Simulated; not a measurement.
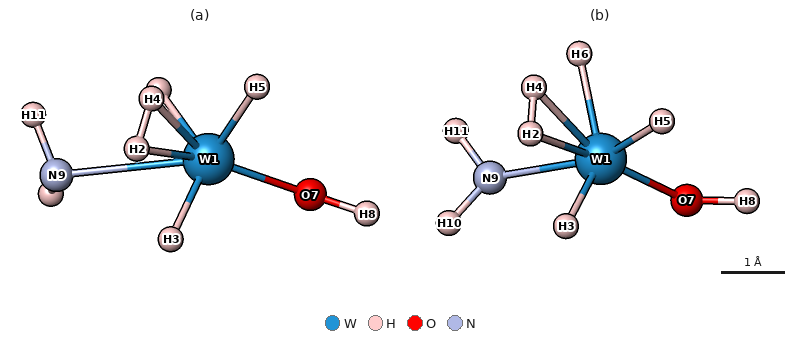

The structure of WNH$_{8}$O (multiplicity 2) before (left) and after (right) a relaxation, at one scale.

Style: ball-and-stick. Shown from a free direction.

The run was meant to prepare an end point of a later path (reaction) calculation, from a guessed geometry; whether the relaxed structure still is that end point isn't judged here.

All numbers below come from an electronic-structure code, UKS B3LYP-D4/def2-SVP.

Input file:
```yaml
crystal:
  periodic: [false, false, false]
  atoms:
    - { symbol: W, position_ang: [0.030389, 0.108112, 0.22949] }
    - { symbol: H, position_ang: [0.297922, 1.408209, 1.424441] }
    - { symbol: H, position_ang: [1.545147, 0.740309, 0.68187] }
    - { symbol: H, position_ang: [-0.508589, 1.575366, 1.297518] }
    - { symbol: H, position_ang: [-0.973615, 1.377995, -0.354228] }
    - { symbol: H, position_ang: [-1.150972, -0.701398, 1.136619] }
    - { symbol: O, position_ang: [0.207449, -0.693589, -1.478687] }
    - { symbol: H, position_ang: [0.423577, -0.541424, -2.40788] }
    - { symbol: "N", position_ang: [0.486326, -0.522089, 2.585226] }
    - { symbol: H, position_ang: [0.584995, -1.537973, 2.607127] }
    - { symbol: H, position_ang: [-0.414829, -0.421117, 3.081405] }
magnetization:
  spin_polarized: true
  initial_magnetization: 1
basis:
  gaussian: { orbitals: def2-SVP }
hamiltonian:
  xc: b3lyp
  dispersion: d4
relax:
  f_tol: 0.03
  max_steps: 50
```

Command:
```bash
dft run input.yaml --threads 4 --pin off --max-ram 5120MiB --backend cpu --events-out ev --progress --plain --runs-dir out
```

**What changed between the two?**

After 19 accepted moves (23 points after the start) the energy has fallen by 2.183 eV. Largest force component: 1.5 eV/Å at the start, 0.012 eV/Å at the end. The line search rejected the trial steps at points 10, 15, 17, 21 of the run, counted from 0. The largest move after the best rigid fit is that of H6, 1.05 Å. Largest moves by element: H 1.05 Å, N 0.71 Å, O 0.52 Å, W 0.13 Å. Near-neighbour distances that change, for instance: W1–N9 2.481 → 1.996 Å, W1–H2 1.786 → 1.961 Å, W1–H4 1.893 → 1.962 Å, W1–H5 1.721 → 1.767 Å. Among the angles between lasting bonds that change: W1–N9–H11 105.7° → 123.4°, W1–N9–H10 106.9° → 123.3°, W1–O7–H8 145.2° → 131.0°. Cost: 55 s on 4 threads of Intel(R) Xeon(R) Platinum 8488C (Sapphire Rapids), with other jobs on the host, peak memory 0.3 GiB.
